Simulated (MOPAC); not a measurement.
CH4ClFSSn: geometry relaxation (part 1 of 3)

CH4ClFSSn, computed with PM7-, closed shell (MOPAC 23.2.5).

The atoms were displaced at random from an optimised geometry.

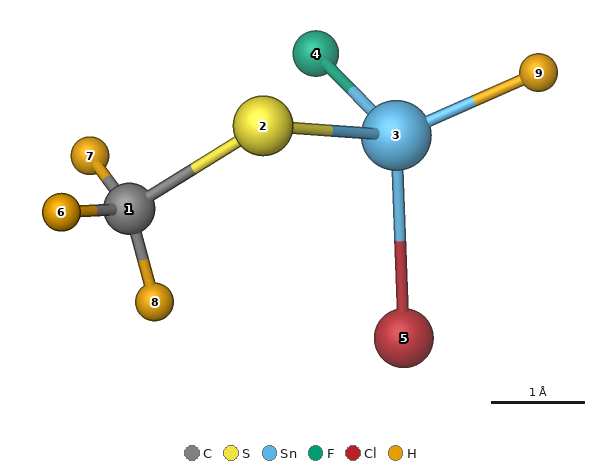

Figure 1. The starting structure (ball-and-stick view, seen at a tilt; atoms are numbered from 1 in the order of the input). Sticks mark near contacts.

Key numbers:

| quantity | value |
| --- | --- |
| outcome | converged |
| total energy | −43.289571 hartree |
| dispersion energy | 0.000000 hartree |
| heat of formation | −100.61 kcal/mol |
| basis functions | 34 |
| largest force | 0.000 eV/Å |
| HOMO | −9.23 eV |
| LUMO | −0.82 eV |
| dipole moment | 2.05 D |
| hardware | 1 thread of Intel Xeon @ 2.50GHz (Skylake/Cascade Lake), 64 GiB of memory available, shared host |
| wall time | 4.5 s |
| peak memory | 0.072 GiB |

Notes on the run: HEAT OF FORMATION IS ESSENTIALLY STATIONARY. MOPAC's energies along a path are heats of formation.

Input (input.mop):
```
pm7- cycles=300 gradients mullik disp gnorm=0.01 aux(precision=9) threads=1
CH4ClFSSn charge 0

C 0.549549 1 -1.279390 1 -0.845835 1
S 1.114219 1 -0.677262 1 0.796852 1
Sn -0.345184 1 1.155236 1 1.019825 1
F -2.133794 1 0.491155 1 0.966912 1
Cl -0.300695 1 2.431432 1 -0.925907 1
H 1.215709 1 -2.136275 1 -1.061093 1
H -0.482642 1 -1.628430 1 -0.783068 1
H 0.667157 1 -0.515546 1 -1.604615 1
H -0.198627 1 2.100120 1 2.403645 1
```

Run as:
```bash
mopac input.mop
```

The program's output:
```
MOPAC v23.2.5
PM7- CALCULATION RESULTS

 *  PM7        - The PM7 Hamiltonian to be used
 *  THREADS=1  - MULTI-THREADING NOT USED
 *  CYCLES=    - DO A MAXIMUM OF 300 STEPS
 *  GNORM      - EXIT WHEN GRADIENT NORM DROPS BELOW 0.010
 *  AUX        - OUTPUT AUXILIARY INFORMATION
 *  GRADIENTS  - ALL GRADIENTS TO BE PRINTED
 *  DISP       - PRINT DISPERSION AND HYDROGEN BOND ENERGIES
 *  MULLIK     - THE MULLIKEN ANALYSIS TO BE PERFORMED
pm7- cycles=300 gradients mullik disp gnorm=0.01 aux(precision=9) threads=1
 CH4ClFSSn charge 0

   ATOM   CHEMICAL          X               Y               Z
  NUMBER   SYMBOL      (ANGSTROMS)     (ANGSTROMS)     (ANGSTROMS)

     1       C          0.54954900  *  -1.27939000  *  -0.84583500  *
     2       S          1.11421900  *  -0.67726200  *   0.79685200  *
     3      Sn         -0.34518400  *   1.15523600  *   1.01982500  *
     4       F         -2.13379400  *   0.49115500  *   0.96691200  *
     5      Cl         -0.30069500  *   2.43143200  *  -0.92590700  *
     6       H          1.21570900  *  -2.13627500  *  -1.06109300  *
     7       H         -0.48264200  *  -1.62843000  *  -0.78306800  *
     8       H          0.66715700  *  -0.51554600  *  -1.60461500  *
     9       H         -0.19862700  *   2.10012000  *   2.40364500  *

          CARTESIAN COORDINATES

    NO.       ATOM           X           Y           Z

     1         C          0.5495     -1.2794     -0.8458
     2         S          1.1142     -0.6773      0.7969
     3        Sn         -0.3452      1.1552      1.0198
     4         F         -2.1338      0.4912      0.9669
     5        Cl         -0.3007      2.4314     -0.9259
     6         H          1.2157     -2.1363     -1.0611
     7         H         -0.4826     -1.6284     -0.7831
     8         H          0.6672     -0.5155     -1.6046
     9         H         -0.1986      2.1001      2.4036

           Empirical Formula: C H4 S Sn F Cl  =     9 atoms

      MOLECULAR POINT GROUP   :   C1

      RHF CALCULATION, NO. OF DOUBLY OCCUPIED LEVELS = 16

          Geometry optimization using EF

 ALL CONVERGERS ARE NOW FORCED ON
 SHIFT=10, PULAY ON, CAMP-KING ON
 AND ITERATION COUNTER RESET

          DIAGONAL MATRIX USED AS START HESSIAN
```

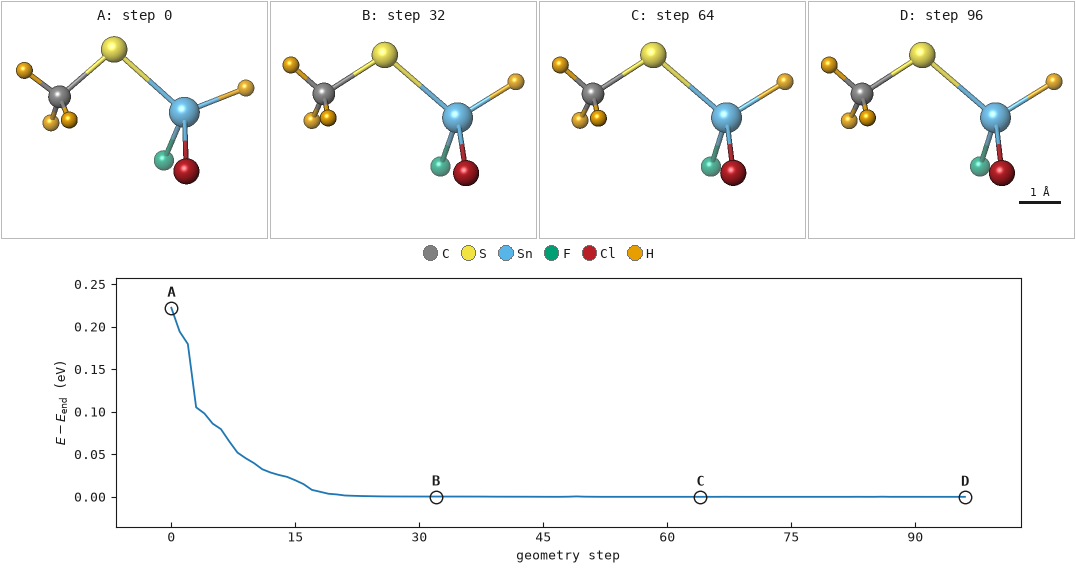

Figure 2. Frames of the relaxation (ball-and-stick view, seen at a tilt) above the curves, on which the letters mark them (steps are counted from 0).

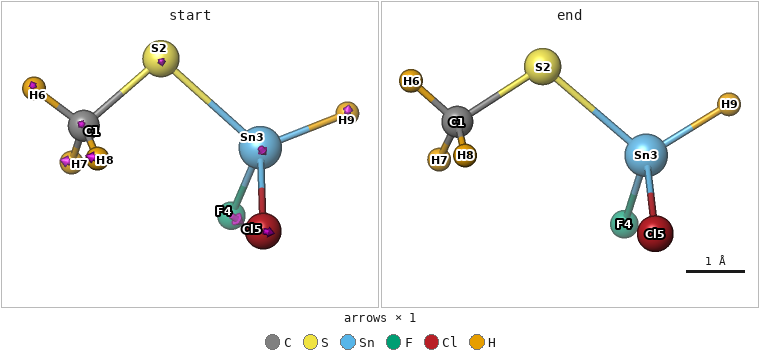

Figure 3. Before (left) and after (right) the relaxation, at one scale (ball-and-stick view, seen at a tilt). The pink arrows give the displacements, at true length. Over 96 geometry steps the energy falls by 0.222 eV. Largest force component: 1.1 eV/Å at the start, 0.00028 eV/Å at the end. The largest move after the best rigid fit is that of F4, 0.32 Å. Largest moves by element: F 0.32 Å, H 0.23 Å, Cl 0.22 Å, Sn 0.19 Å, S 0.14 Å, C 0.14 Å. Among the contacts that change: S2–Sn3 2.353 → 2.419 Å, Sn3–F4 1.909 → 1.950 Å, Sn3–H9 1.682 → 1.719 Å, C1–H8 1.083 → 1.096 Å. Among the angles that change: C1–S2–Sn3 98.6° → 108.1°, S2–Sn3–H9 117.5° → 108.7°, F4–Sn3–H9 107.5° → 112.8°. (Atoms are counted from 1 in the order of the input.)

```
 CYCLE:     1 TIME:   0.574 TIME LEFT:  2.00D  GRAD.:    53.476 HEAT: -95.48199
 CYCLE:     2 TIME:   0.004 TIME LEFT:  2.00D  GRAD.:    64.560 HEAT: -96.12559
 CYCLE:     3 TIME:   0.008 TIME LEFT:  2.00D  GRAD.:    55.031 HEAT: -96.46615
 CYCLE:     4 TIME:   0.008 TIME LEFT:  2.00D  GRAD.:    21.056 HEAT: -98.18113

 ALL CONVERGERS ARE NOW FORCED ON
 SHIFT=10, PULAY ON, CAMP-KING ON
 AND ITERATION COUNTER RESET

 CYCLE:     5 TIME:   0.602 TIME LEFT:  2.00D  GRAD.:    23.459 HEAT: -98.34763
 CYCLE:     6 TIME:   0.008 TIME LEFT:  2.00D  GRAD.:    18.587 HEAT: -98.62328
 CYCLE:     7 TIME:   0.008 TIME LEFT:  2.00D  GRAD.:    20.500 HEAT: -98.77259
 CYCLE:     8 TIME:   0.008 TIME LEFT:  2.00D  GRAD.:     9.410 HEAT: -99.10282
 CYCLE:     9 TIME:   0.004 TIME LEFT:  2.00D  GRAD.:    10.004 HEAT: -99.40810
 CYCLE:    10 TIME:   0.012 TIME LEFT:  2.00D  GRAD.:    10.166 HEAT: -99.56207
 CYCLE:    11 TIME:   0.008 TIME LEFT:  2.00D  GRAD.:     7.023 HEAT: -99.69420
 CYCLE:    12 TIME:   0.004 TIME LEFT:  2.00D  GRAD.:     7.045 HEAT: -99.85992
 CYCLE:    13 TIME:   0.004 TIME LEFT:  2.00D  GRAD.:     6.503 HEAT: -99.94871
 CYCLE:    14 TIME:   0.008 TIME LEFT:  2.00D  GRAD.:     5.133 HEAT: -100.0152
 CYCLE:    15 TIME:   0.008 TIME LEFT:  2.00D  GRAD.:     5.004 HEAT: -100.0668
 CYCLE:    16 TIME:   0.008 TIME LEFT:  2.00D  GRAD.:     6.860 HEAT: -100.1597
 CYCLE:    17 TIME:   0.008 TIME LEFT:  2.00D  GRAD.:     7.415 HEAT: -100.2640
 CYCLE:    18 TIME:   0.008 TIME LEFT:  2.00D  GRAD.:     6.150 HEAT: -100.4193
 CYCLE:    19 TIME:   0.008 TIME LEFT:  2.00D  GRAD.:     3.884 HEAT: -100.4711
 CYCLE:    20 TIME:   0.008 TIME LEFT:  2.00D  GRAD.:     3.653 HEAT: -100.5244
 CYCLE:    21 TIME:   0.008 TIME LEFT:  2.00D  GRAD.:     3.078 HEAT: -100.5427
 CYCLE:    22 TIME:   0.008 TIME LEFT:  2.00D  GRAD.:     2.320 HEAT: -100.5718
 CYCLE:    23 TIME:   0.008 TIME LEFT:  2.00D  GRAD.:     1.418 HEAT: -100.5800

 ALL CONVERGERS ARE NOW FORCED ON
 SHIFT=10, PULAY ON, CAMP-KING ON
 AND ITERATION COUNTER RESET

 CYCLE:    24 TIME:   0.633 TIME LEFT:  2.00D  GRAD.:     1.190 HEAT: -100.5865
 CYCLE:    25 TIME:   0.008 TIME LEFT:  2.00D  GRAD.:     1.083 HEAT: -100.5908
 CYCLE:    26 TIME:   0.008 TIME LEFT:  2.00D  GRAD.:     0.983 HEAT: -100.5948
 CYCLE:    27 TIME:   0.012 TIME LEFT:  2.00D  GRAD.:     0.714 HEAT: -100.5975
 CYCLE:    28 TIME:   0.008 TIME LEFT:  2.00D  GRAD.:     0.526 HEAT: -100.5985
 CYCLE:    29 TIME:   0.008 TIME LEFT:  2.00D  GRAD.:     0.438 HEAT: -100.5990
 CYCLE:    30 TIME:   0.008 TIME LEFT:  2.00D  GRAD.:     0.391 HEAT: -100.5995
 CYCLE:    31 TIME:   0.008 TIME LEFT:  2.00D  GRAD.:     0.348 HEAT: -100.5999
 CYCLE:    32 TIME:   0.008 TIME LEFT:  2.00D  GRAD.:     0.305 HEAT: -100.6002
 CYCLE:    33 TIME:   0.008 TIME LEFT:  2.00D  GRAD.:     0.267 HEAT: -100.6004
 CYCLE:    34 TIME:   0.008 TIME LEFT:  2.00D  GRAD.:     0.224 HEAT: -100.6006
 CYCLE:    35 TIME:   0.008 TIME LEFT:  2.00D  GRAD.:     0.190 HEAT: -100.6008
 CYCLE:    36 TIME:   0.008 TIME LEFT:  2.00D  GRAD.:     0.189 HEAT: -100.6009
 CYCLE:    37 TIME:   0.012 TIME LEFT:  2.00D  GRAD.:     0.227 HEAT: -100.6010
 CYCLE:    38 TIME:   0.008 TIME LEFT:  2.00D  GRAD.:     0.321 HEAT: -100.6013
 CYCLE:    39 TIME:   0.008 TIME LEFT:  2.00D  GRAD.:     0.486 HEAT: -100.6021
 CYCLE:    40 TIME:   0.008 TIME LEFT:  2.00D  GRAD.:     0.610 HEAT: -100.6037
 CYCLE:    41 TIME:   0.008 TIME LEFT:  2.00D  GRAD.:     0.443 HEAT: -100.6042
 CYCLE:    42 TIME:   0.008 TIME LEFT:  2.00D  GRAD.:     0.664 HEAT: -100.6045
 CYCLE:    43 TIME:   0.004 TIME LEFT:  2.00D  GRAD.:     0.343 HEAT: -100.6049
 CYCLE:    44 TIME:   0.004 TIME LEFT:  2.00D  GRAD.:     0.312 HEAT: -100.6051
 CYCLE:    45 TIME:   0.008 TIME LEFT:  2.00D  GRAD.:     0.232 HEAT: -100.6057
 CYCLE:    46 TIME:   0.004 TIME LEFT:  2.00D  GRAD.:     0.343 HEAT: -100.6069

 ALL CONVERGERS ARE NOW FORCED ON
 SHIFT=10, PULAY ON, CAMP-KING ON
 AND ITERATION COUNTER RESET

 CYCLE:    47 TIME:   0.582 TIME LEFT:  2.00D  GRAD.:     0.096 HEAT: -100.6073
 CYCLE:    48 TIME:   0.004 TIME LEFT:  2.00D  GRAD.:     0.067 HEAT: -100.6074
 CYCLE:    49 TIME:   0.008 TIME LEFT:  2.00D  GRAD.:     1.941 HEAT: -100.6045
 CYCLE:    50 TIME:   0.004 TIME LEFT:  2.00D  GRAD.:     1.560 HEAT: -100.5969

 ALL CONVERGERS ARE NOW FORCED ON
 SHIFT=10, PULAY ON, CAMP-KING ON
 AND ITERATION COUNTER RESET

 CYCLE:    51 TIME:   0.594 TIME LEFT:  2.00D  GRAD.:     1.942 HEAT: -100.6040
 CYCLE:    52 TIME:   0.008 TIME LEFT:  2.00D  GRAD.:     1.143 HEAT: -100.6060
 CYCLE:    53 TIME:   0.004 TIME LEFT:  2.00D  GRAD.:     0.150 HEAT: -100.6077
 CYCLE:    54 TIME:   0.008 TIME LEFT:  2.00D  GRAD.:     0.060 HEAT: -100.6077
 CYCLE:    55 TIME:   0.004 TIME LEFT:  2.00D  GRAD.:     0.115 HEAT: -100.6078
 CYCLE:    56 TIME:   0.004 TIME LEFT:  2.00D  GRAD.:     0.039 HEAT: -100.6078
 CYCLE:    57 TIME:   0.008 TIME LEFT:  2.00D  GRAD.:     0.030 HEAT: -100.6078
 CYCLE:    58 TIME:   0.008 TIME LEFT:  2.00D  GRAD.:     0.029 HEAT: -100.6078
 CYCLE:    59 TIME:   0.008 TIME LEFT:  2.00D  GRAD.:     0.072 HEAT: -100.6078
 CYCLE:    60 TIME:   0.004 TIME LEFT:  2.00D  GRAD.:     0.272 HEAT: -100.6077
 CYCLE:    61 TIME:   0.008 TIME LEFT:  2.00D  GRAD.:     0.050 HEAT: -100.6078
 CYCLE:    62 TIME:   0.004 TIME LEFT:  2.00D  GRAD.:     0.062 HEAT: -100.6078
 CYCLE:    63 TIME:   0.004 TIME LEFT:  2.00D  GRAD.:     0.039 HEAT: -100.6078
 CYCLE:    64 TIME:   0.008 TIME LEFT:  2.00D  GRAD.:     0.046 HEAT: -100.6078
 CYCLE:    65 TIME:   0.004 TIME LEFT:  2.00D  GRAD.:     0.037 HEAT: -100.6078
 CYCLE:    66 TIME:   0.004 TIME LEFT:  2.00D  GRAD.:     0.069 HEAT: -100.6078
 CYCLE:    67 TIME:   0.008 TIME LEFT:  2.00D  GRAD.:     0.043 HEAT: -100.6078
 CYCLE:    68 TIME:   0.004 TIME LEFT:  2.00D  GRAD.:     1.334 HEAT: -100.6061
 CYCLE:    69 TIME:   0.004 TIME LEFT:  2.00D  GRAD.:     0.118 HEAT: -100.6079
 CYCLE:    70 TIME:   0.008 TIME LEFT:  2.00D  GRAD.:     0.197 HEAT: -100.6079
 CYCLE:    71 TIME:   0.004 TIME LEFT:  2.00D  GRAD.:     0.125 HEAT: -100.6079
 CYCLE:    72 TIME:   0.004 TIME LEFT:  2.00D  GRAD.:     0.026 HEAT: -100.6079
 CYCLE:    73 TIME:   0.008 TIME LEFT:  2.00D  GRAD.:     0.028 HEAT: -100.6079
 CYCLE:    74 TIME:   0.004 TIME LEFT:  2.00D  GRAD.:     0.145 HEAT: -100.6079
 CYCLE:    75 TIME:   0.008 TIME LEFT:  2.00D  GRAD.:     0.048 HEAT: -100.6080
 CYCLE:    76 TIME:   0.004 TIME LEFT:  2.00D  GRAD.:     0.037 HEAT: -100.6080
 CYCLE:    77 TIME:   0.008 TIME LEFT:  2.00D  GRAD.:     0.021 HEAT: -100.6080
 CYCLE:    78 TIME:   0.008 TIME LEFT:  2.00D  GRAD.:     0.018 HEAT: -100.6080
 CYCLE:    79 TIME:   0.008 TIME LEFT:  2.00D  GRAD.:     0.016 HEAT: -100.6080
 CYCLE:    80 TIME:   0.008 TIME LEFT:  2.00D  GRAD.:     0.015 HEAT: -100.6080
 CYCLE:    81 TIME:   0.008 TIME LEFT:  2.00D  GRAD.:     0.014 HEAT: -100.6080
 CYCLE:    82 TIME:   0.004 TIME LEFT:  2.00D  GRAD.:     0.015 HEAT: -100.6080
 CYCLE:    83 TIME:   0.008 TIME LEFT:  2.00D  GRAD.:     0.162 HEAT: -100.6079
 CYCLE:    84 TIME:   0.004 TIME LEFT:  2.00D  GRAD.:     0.594 HEAT: -100.6068

 ALL CONVERGERS ARE NOW FORCED ON
 SHIFT=10, PULAY ON, CAMP-KING ON
 AND ITERATION COUNTER RESET

 CYCLE:    85 TIME:   0.574 TIME LEFT:  2.00D  GRAD.:     0.407 HEAT: -100.6079
 CYCLE:    86 TIME:   0.008 TIME LEFT:  2.00D  GRAD.:     0.091 HEAT: -100.6080
 CYCLE:    87 TIME:   0.004 TIME LEFT:  2.00D  GRAD.:     1.507 HEAT: -100.6044
 CYCLE:    88 TIME:   0.008 TIME LEFT:  2.00D  GRAD.:     0.124 HEAT: -100.6079
 CYCLE:    89 TIME:   0.008 TIME LEFT:  2.00D  GRAD.:     0.208 HEAT: -100.6076
 CYCLE:    90 TIME:   0.004 TIME LEFT:  2.00D  GRAD.:     0.074 HEAT: -100.6077
 CYCLE:    91 TIME:   0.004 TIME LEFT:  2.00D  GRAD.:     0.791 HEAT: -100.6074
 CYCLE:    92 TIME:   0.008 TIME LEFT:  2.00D  GRAD.:     0.151 HEAT: -100.6080
 CYCLE:    93 TIME:   0.004 TIME LEFT:  2.00D  GRAD.:     0.039 HEAT: -100.6079
 CYCLE:    94 TIME:   0.008 TIME LEFT:  2.00D  GRAD.:     0.079 HEAT: -100.6080
 CYCLE:    95 TIME:   0.004 TIME LEFT:  2.00D  GRAD.:     0.029 HEAT: -100.6080
 CYCLE:    96 TIME:   0.008 TIME LEFT:  2.00D  GRAD.:     0.027 HEAT: -100.6080
 CYCLE:    97 TIME:   0.004 TIME LEFT:  2.00D  GRAD.:     0.016 HEAT: -100.6080

 HEAT OF FORMATION IS ESSENTIALLY STATIONARY

 -------------------------------------------------------------------------------
 pm7- cycles=300 gradients mullik disp gnorm=0.01 aux(precision=9) threads=1
 CH4ClFSSn charge 0

     GEOMETRY OPTIMISED USING EIGENVECTOR FOLLOWING (EF).
     SCF FIELD WAS ACHIEVED

                              PM7- CALCULATION

          FINAL HEAT OF FORMATION =       -100.60797 KCAL/MOL =    -420.94373 KJ/MOL

          TOTAL ENERGY            =     -27164.61626 KCAL/MOL = ELECTRONIC ENERGY + CORE-CORE REPULSION
          ENERGY OF ATOMS         =      27064.00829 KCAL/MOL
                              SUM =       -100.60797 KCAL/MOL
          DISPERSION ENERGY       =          0.00000 KCAL/MOL
                              SUM =       -100.60797 KCAL/MOL = FINAL HEAT OF FORMATION

          TOTAL ENERGY            =      -1177.96925 EV
          ELECTRONIC ENERGY       =      -3046.72468 EV
          CORE-CORE REPULSION     =       1868.75543 EV
          COSMO AREA              =        152.83 SQUARE ANGSTROMS
          COSMO VOLUME            =        151.40 CUBIC ANGSTROMS

          GRADIENT NORM           =          0.01556          =       0.00519 PER ATOM
          IONIZATION POTENTIAL    =          9.230399 EV
          HOMO LUMO ENERGIES (EV) =         -9.230 -0.821
          NO. OF FILLED LEVELS    =         16
          MOLECULAR WEIGHT        =        221.2440         POINT GROUP:  C1

          MOLECULAR DIMENSIONS (Angstroms)

            Atom       Atom       Distance
            H     9    H     6     5.71918
           Cl     5    F     4     3.40307
            S     2    F     4     2.70035

          SCF CALCULATIONS        =         98

          WALL-CLOCK TIME         =      4.172 SECONDS
          COMPUTATION TIME        =      4.054 SECONDS

       FINAL  POINT  AND  DERIVATIVES

   PARAMETER     ATOM    TYPE            VALUE        GRADIENT
      1          1  C    CARTESIAN X     0.699755     -0.004294  KCAL/ANGSTROM
      2          1  C    CARTESIAN Y    -1.473544      0.000805  KCAL/ANGSTROM
      3          1  C    CARTESIAN Z    -0.887802      0.001847  KCAL/ANGSTROM
      4          2  S    CARTESIAN X     1.104188     -0.001366  KCAL/ANGSTROM
      5          2  S    CARTESIAN Y    -0.670769     -0.002482  KCAL/ANGSTROM
      6          2  S    CARTESIAN Z     0.707406     -0.003268  KCAL/ANGSTROM
      7          3 Sn    CARTESIAN X    -0.414830     -0.003461  KCAL/ANGSTROM
      8          3 Sn    CARTESIAN Y     1.185855     -0.006236  KCAL/ANGSTROM
      9          3 Sn    CARTESIAN Z     1.020084      0.004265  KCAL/ANGSTROM
     10          4  F    CARTESIAN X    -2.272349      0.001062  KCAL/ANGSTROM
     11          4  F    CARTESIAN Y     0.598179     -0.003056  KCAL/ANGSTROM
     12          4  F    CARTESIAN Z     1.098942     -0.003330  KCAL/ANGSTROM
     13          5 Cl    CARTESIAN X    -0.280461      0.003226  KCAL/ANGSTROM
     14          5 Cl    CARTESIAN Y     2.529730      0.006569  KCAL/ANGSTROM
     15          5 Cl    CARTESIAN Z    -0.879629      0.004555  KCAL/ANGSTROM
     16          6  H    CARTESIAN X     1.402995      0.000652  KCAL/ANGSTROM
     17          6  H    CARTESIAN Y    -2.307004      0.000722  KCAL/ANGSTROM
     18          6  H    CARTESIAN Z    -1.023135     -0.001802  KCAL/ANGSTROM
     19          7  H    CARTESIAN X    -0.314348      0.001804  KCAL/ANGSTROM
     20          7  H    CARTESIAN Y    -1.887254      0.002041  KCAL/ANGSTROM
     21          7  H    CARTESIAN Z    -0.902160     -0.001839  KCAL/ANGSTROM
     22          8  H    CARTESIAN X     0.820548      0.002766  KCAL/ANGSTROM
     23          8  H    CARTESIAN Y    -0.793914      0.002303  KCAL/ANGSTROM
     24          8  H    CARTESIAN Z    -1.738818     -0.002120  KCAL/ANGSTROM
     25          9  H    CARTESIAN X     0.067780     -0.000389  KCAL/ANGSTROM
     26          9  H    CARTESIAN Y     2.061751     -0.000668  KCAL/ANGSTROM
     27          9  H    CARTESIAN Z     2.417826      0.001692  KCAL/ANGSTROM

   ATOM   CHEMICAL          X               Y               Z
  NUMBER   SYMBOL      (ANGSTROMS)     (ANGSTROMS)     (ANGSTROMS)

     1       C          0.69975534  *  -1.47354442  *  -0.88780242  *
     2       S          1.10418834  *  -0.67076942  *   0.70740593  *
     3      Sn         -0.41483042  *   1.18585460  *   1.02008390  *
     4       F         -2.27234927  *   0.59817877  *   1.09894220  *
     5      Cl         -0.28046094  *   2.52972973  *  -0.87962905  *
     6       H          1.40299465  *  -2.30700429  *  -1.02313493  *
     7       H         -0.31434836  *  -1.88725369  *  -0.90215968  *
     8       H          0.82054761  *  -0.79391364  *  -1.73881843  *
     9       H          0.06778010  *   2.06175069  *   2.41782583  *

                             CARTESIAN COORDINATES

   1    C        0.699755337    -1.473544419    -0.887802415
   2    S        1.104188344    -0.670769415     0.707405932
   3   Sn       -0.414830425     1.185854596     1.020083898
   4    F       -2.272349268     0.598178774     1.098942198
   5   Cl       -0.280460937     2.529729730    -0.879629050
   6    H        1.402994646    -2.307004294    -1.023134931
   7    H       -0.314348358    -1.887253686    -0.902159682
   8    H        0.820547612    -0.793913640    -1.738818434
   9    H        0.067780102     2.061750695     2.417825828

           Empirical Formula: C H4 S Sn F Cl  =     9 atoms

      MOLECULAR POINT GROUP   :   C1
```
